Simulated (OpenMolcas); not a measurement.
# AlBH2OF2 (SMILES O[B](F)[AlH][F]), step by step, part 2 of 3

OpenMolcas 26.06. Earlier steps stand in the parts before.

## (5) An energy scan at SC-NEVPT2(2,2)/ANO-RCC-VDZP (DKH2, RICD fitting, pt2 variant SC-NEVPT2) (run 4)

File step4.inp:

```
* AlBF2H2O NEVPT2
>>> COPY $CurrDir/step2.RasOrb $Project.RasOrb
>>> ForEach K in (1, 2, 3, 4, 5, 6, 7, 8, 9)

&GATEWAY
 COORD
 $CurrDir/point$K.xyz
 BASIS
 ANO-RCC-VDZP
 GROUP
 NoSym
 RICD

&SEWARD

&RASSCF
 FILEORB
 $Project.RasOrb
 SPIN
 1
 NACTEL
 2 0 0
 INACTIVE
 22
 RAS2
 2
 ORBLISTING
 Nothing
 ORBAPPEAR
 Compact

&CASPT2
 SC-NEVPT2
 FROZEN
 9
>>> EndDo
```

Command:

```bash
$ export MOLCAS_MEM=1860
$ pymolcas step4.inp > step4.log
```

Standard output:

```text
--- Start Module: gateway ---

                                              &GATEWAY

                       available to each process: 1.9 GB of memory, 1 thread

++    Symmetry information:
      ---------------------

                    Character Table for C1

                             E
                    a        1  x, y, xy, Rz, z, xz, Ry, yz, Rx, I
--

++    Basis set information:
      ----------------------

      Basis set label: O.ANO-RCC...3S2P1D.

      Electronic valence basis set:
      ------------------
      Associated Effective Charge   8.000000 au
      Associated Actual Charge      8.000000 au
      Nuclear Model: Point charge

      Shell  nPrim  nBasis  Cartesian Spherical Contaminant
         s      14       3        X
         p       9       2        X
         d       4       1                 X

      Basis set label: B.ANO-RCC...3S2P1D.

      Electronic valence basis set:
      ------------------
      Associated Effective Charge   5.000000 au
      Associated Actual Charge      5.000000 au
      Nuclear Model: Point charge

      Shell  nPrim  nBasis  Cartesian Spherical Contaminant
         s      14       3        X
         p       9       2        X
         d       5       1                 X

      Basis set label: F.ANO-RCC...3S2P1D.

      Electronic valence basis set:
      ------------------
      Associated Effective Charge   9.000000 au
      Associated Actual Charge      9.000000 au
      Nuclear Model: Point charge

      Shell  nPrim  nBasis  Cartesian Spherical Contaminant
         s      14       3        X
         p       9       2        X
         d       4       1                 X

      Basis set label: AL.ANO-RCC...4S3P1D.

      Electronic valence basis set:
      ------------------
      Associated Effective Charge  13.000000 au
      Associated Actual Charge     13.000000 au
      Nuclear Model: Point charge

      Shell  nPrim  nBasis  Cartesian Spherical Contaminant
         s      17       4        X
         p      12       3        X
         d       5       1                 X

      Basis set label: F.ANO-RCC...3S2P1D.

      Electronic valence basis set:
      ------------------
      Associated Effective Charge   9.000000 au
      Associated Actual Charge      9.000000 au
      Nuclear Model: Point charge

      Shell  nPrim  nBasis  Cartesian Spherical Contaminant
         s      14       3        X
         p       9       2        X
         d       4       1                 X

      Basis set label: H.ANO-RCC...2S1P.

      Electronic valence basis set:
      ------------------
      Associated Effective Charge   1.000000 au
      Associated Actual Charge      1.000000 au
      Nuclear Model: Point charge

      Shell  nPrim  nBasis  Cartesian Spherical Contaminant
         s       8       2        X
         p       4       1        X
--

++    Molecular structure info:
      -------------------------

                    ************************************************
                    **** Cartesian Coordinates / bohr, angstrom ****
                    ************************************************

     Center  Label                x              y              z                     x              y              z
        1      O1               0.883007      -0.411174       3.105922              0.467267      -0.217584       1.643583
        2      B2               0.967162      -1.276699       0.980957              0.511800      -0.675600       0.519100
        3      F3               2.212491      -3.448372       0.745497              1.170800      -1.824800       0.394500
        4      AL4             -0.777622       0.569941      -2.196051             -0.411500       0.301600      -1.162100
        5      F5              -2.178287       3.237290      -1.318651             -1.152700       1.713100      -0.697800
        6      H6              -0.028219       1.155031       3.211746             -0.014933       0.611216       1.699583
        7      H7              -0.944107      -0.147777      -5.089599             -0.499600      -0.078200      -2.693300

                    ***************************************
                    *    InterNuclear Distances / bohr    *
                    ***************************************

               1 O1            2 B2            3 F3            4 AL4           5 F5            6 H6
    1 O1       0.000000
    2 B2       2.296016        0.000000
    3 F3       4.069853        2.514449        0.000000
    4 AL4      5.641914        4.067890        5.808642        0.000000
    5 F5       6.500743        5.963065        8.260613        3.137904        0.000000
    6 H6       1.815084        3.446812        5.682824        5.490738        5.429834        0.000000
    7 H7       8.400851        6.463673        7.409885        2.985877        5.215547        8.452721

               7 H7
    7 H7       0.000000

                    *******************************************
                    *    InterNuclear Distances / angstrom    *
                    *******************************************

[... 160 lines left out ...]
                                         RASSCF iterations: Energy and convergence statistics
[... 22 lines left out ...]
      conf/sym  11     Coeff  Weight
[... 24 lines left out ...]
      Final state energy(ies):
[... 91 lines left out ...]
      Spin density orbitals for root   1 are written to the SPDORB.1 file
[... 93 lines left out ...]
      Reference energy:        -542.4585777602
[... 16 lines left out ...]
      Total energy:            -543.1512333899
[... 327 lines left out ...]
      Convergence after 14 iterations
[... 16 lines left out ...]
      Natural orbitals and occupation numbers for root  1
[... 23 lines left out ...]
::    RASSCF root number  1 Total energy:   -542.48080485
[... 100 lines left out ...]
 ###    WARNING: User changed nr of frozen orbitals.                         ###
[... 84 lines left out ...]
      Total energy:            -543.1763840145
[... 15 lines left out ...]
      Reference weight:           0.83814
[... 333 lines left out ...]
      Note: transformation to natural orbitals
[... 12 lines left out ...]
      *                                                    Final results                                                     *
[... 20 lines left out ...]
      Von Neumann Entropy (Root   1) =  0.07047
[... 145 lines left out ...]
      Imaginary shift                            0.00
[... 40 lines left out ...]
      Reference weight:           0.83530
[... 27 lines left out ...]
::    SC-NEVPT2 Root  1     Total energy:   -543.16816983
[... 309 lines left out ...]
      printout of CI-coefficients larger than  0.05 for root  1
[... 12 lines left out ...]
++    Final optimization conditions:
[... 46 lines left out ...]
      Dipole Moment (debye):
[... 134 lines left out ...]
 Compute H0 matrices for state    1
[... 29 lines left out ...]
  FINAL SC-NEVPT2 RESULT:
[... 240 lines left out ...]
      Nuclear repulsion energy =  177.47210718
[... 90 lines left out ...]
      energy=    -542.379072
[... 15 lines left out ...]
      RASSCF energy for state  1                   -542.37907195
[... 100 lines left out ...]
      Natural orbitals for root   1 are written to the RASORB.1 file
[... 92 lines left out ...]
  FINAL PC-NEVPT2 RESULT:
[... 15 lines left out ...]
      Reference energy:        -542.3790719571
[... 307 lines left out ...]
                                         RASSCF iterations: Energy and convergence statistics
[... 22 lines left out ...]
      conf/sym  11     Coeff  Weight
[... 24 lines left out ...]
      Final state energy(ies):
[... 91 lines left out ...]
      Spin density orbitals for root   1 are written to the SPDORB.1 file
[... 93 lines left out ...]
      Reference energy:        -542.3269125899
[... 16 lines left out ...]
      Total energy:            -543.0147088311
[... 314 lines left out ...]
      Convergence after 17 iterations
[... 16 lines left out ...]
      Natural orbitals and occupation numbers for root  1
[... 23 lines left out ...]
::    RASSCF root number  1 Total energy:   -542.29298145
[... 100 lines left out ...]
 ###    WARNING: User changed nr of frozen orbitals.                         ###
[... 84 lines left out ...]
      Total energy:            -542.9661224133
[... 15 lines left out ...]
      Reference weight:           0.83592
[... 320 lines left out ...]
      Note: transformation to natural orbitals
[... 12 lines left out ...]
      *                                                    Final results                                                     *
[... 20 lines left out ...]
      Von Neumann Entropy (Root   1) =  0.93014
[... 145 lines left out ...]
      Imaginary shift                            0.00
[... 40 lines left out ...]
      Reference weight:           0.83904
[... 27 lines left out ...]
::    SC-NEVPT2 Root  1     Total energy:   -542.94058765
[... 309 lines left out ...]
      printout of CI-coefficients larger than  0.05 for root  1
[... 12 lines left out ...]
++    Final optimization conditions:
[... 46 lines left out ...]
      Dipole Moment (debye):
[... 11 lines left out ...]
      LoProp population analysis for root number:  1
      -----------------------------------------------

++    LoProp analysis:
      ----------------

++    Static properties:
      ------------------

      LoProp Charges per center

                   O1       B2       F3       AL4      F5       H6       H7
      Nuclear      8.0000   5.0000   9.0000  13.0000   9.0000   1.0000   1.0000
      Electronic  -8.3501  -4.8352  -9.3163 -12.0780  -9.6044  -0.6540  -1.1621

      Total       -0.3501   0.1648  -0.3163   0.9220  -0.6044   0.3460  -0.1621
--

      Natural Bond Order analysis for root number:  1

++    Natural Bond Order analysis
      ---------------------------
      Based on LoProp computed density
      -------------------------------------------------------------------------------------
      Atom A       Atom B       Bond Order
        AL4          H7             0.776
      -------------------------------------------------------------------------------------
      NBO located      1.553 electrons involved in    1 bonds.
      NBO located      0.998 non-bonded electrons on atom O1
      NBO located      0.991 non-bonded electrons on atom B2
      NBO located      0.913 non-bonded electrons on atom B2
      NBO located      0.999 non-bonded electrons on atom F3
      NBO located      0.965 non-bonded electrons on atom F3
      NBO located      0.966 non-bonded electrons on atom AL4
      NBO located      1.001 non-bonded electrons on atom AL4
      NBO located      1.000 non-bonded electrons on atom AL4
      NBO located      0.997 non-bonded electrons on atom AL4
      NBO located      0.999 non-bonded electrons on atom AL4
      NBO located      1.000 non-bonded electrons on atom F5
      NBO located      0.999 non-bonded electrons on atom F5
      NBO located      1.010 non-bonded electrons on atom F5
      The remaining   10.142 electrons are to be considered as diffuse
--

--

      Average orbitals are written to the RASORB file
      Natural orbitals for root   1 are written to the RASORB.1 file
      Spin density orbitals for root   1 are written to the SPDORB.1 file

--- Stop Module: rasscf /rc=_RC_ALL_IS_WELL_ ---
--- Module rasscf spent 1 second ---

--- Start Module: caspt2 ---

                                              &CASPT2

                       available to each process: 1.9 GB of memory, 1 thread

 ###############################################################################
 ###    WARNING: User changed nr of frozen orbitals.                         ###
 ###############################################################################

++    Wave function specifications:
      -----------------------------

      Number of closed shell electrons          26
      Number of electrons in active shells       2
      Max number of holes in RAS1 space          0
      Max number of electrons in RAS3 space      0
      Number of inactive orbitals               13
      Number of active orbitals                  2
      Number of secondary orbitals              60
      Spin quantum number                      0.0
      State symmetry                             1
      Number of CSFs                             3
      Number of CASSCF root(s) available         1
      NEVPT2 state passed to geometry opt.       1
      A file JOBMIX will be created
      This is a CASSCF or RASSCF reference function
--

++    Orbital specifications:
      -----------------------

      Symmetry species                           1
                                                 a
      Frozen orbitals                            9
      Inactive orbitals                         13
      Active orbitals                            2
      Secondary orbitals                        60
      Deleted orbitals                           0
      Number of basis functions                 84
--

++    NEVPT2 specifications:
      ----------------------

      Type of calculation                        SS-NEVPT2
      Internal contraction for energies          partially and strongly contracted
                                                 (PC-NEVPT2 and SC-NEVPT2)
      Denominator threshold for SC-NEVPT2        1.00E-09
      Fock operator                              state-specific
      0th-order Hamiltonian                      DYALL
      IPEA shift                                 0.00
      Real shift                                 0.00
      Imaginary shift                            0.00
      The input orbitals will be transformed to quasi-canonical
--

--------------------------------------------------------------------------------
 Estimated memory requirements:
  POLY3 :                   250070
  RHS:                      605560
  SIGMA :                   583060
  PRPCTL:                        0
 Available workspace:    232485918

++ NEVPT2 computation for group   1

********************************************************************************
 Multi-State initialization phase begins for group   1
--------------------------------------------------------------------------------
********************************************************************************
 Compute H0 matrices for state    1
--------------------------------------------------------------------------------
--------------------------------------------------------------------------------
 H0 matrices have been computed.

********************************************************************************
  NEVPT2 EQUATION SOLUTION
--------------------------------------------------------------------------------

  Total nr of NEVPT2 parameters:
   Before reduction:      432905
   After  reduction:      423657

 Variance of |WF0>:       2.8990262889
-----------------------------------------------------------------------------------------------------------------------------

  FINAL PC-NEVPT2 RESULT:

      Reference energy:        -542.2738729972
      E2 (Non-variational):      -0.6590833783
      E2 (Variational):          -0.6590833783
      Total energy:            -542.9329563755
      Residual norm:              0.0000000000
      Reference weight:           0.84002

      Contributions to the PC-NEVPT2 correlation energy
      Active & Virtual Only:         -0.0000417311
      One Inactive Excited:          -0.0680880893
      Two Inactive Excited:          -0.5909535579

  FINAL SC-NEVPT2 RESULT:

      Reference energy:        -542.2738729972
      E2 (Non-variational):      -0.6590479818
      E2 (Variational):          -0.6590479818
      Total energy:            -542.9329209790
      Residual norm:              0.0000000000
      Reference weight:           0.84008

      Contributions to the SC-NEVPT2 correlation energy
      Active & Virtual only:         -0.0000417462
      One Inactive Excited:          -0.0680530672
      Two Inactive Excited:          -0.5909531684

   (Skip denominator check etc. with SC-NEVPT2 wavefunction)

   (Skipping property calculation,
    use PROP keyword to activate)
--

  Total SC-NEVPT2 energies:
::    SC-NEVPT2 Root  1     Total energy:   -542.93292098

  A NEW JOBIPH FILE NAMED 'JOBMIX' IS PREPARED.
********************************************************************************
--- Stop Module: caspt2 /rc=_RC_ALL_IS_WELL_ ---

>>> END FOREACH

.##################.
.# Happy landing! #.
.##################.

    Timing: Wall=42.25 User=37.86 System=2.51
```

Wall time 43 s (1 thread of AMD EPYC 9R45 (Zen 5), shared host); peak memory 0.087 GiB.

The scan, from its lowest point:

```
B2–O1 (Å)  energy (kJ/mol)
    1.215             65.8
    1.351              0.0
    1.486             21.3
    1.688            114.9
    1.958            262.8
    2.296            424.2
    2.701            552.4
    3.241            618.8
    4.052            638.9
```

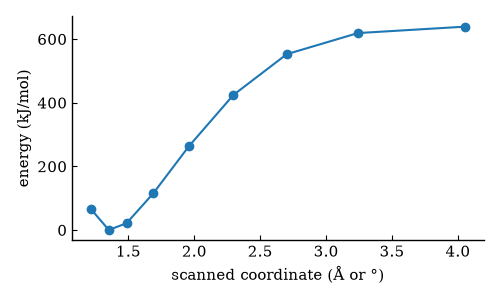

Energy along the scan.

(Part 2 of 3 ends here.)
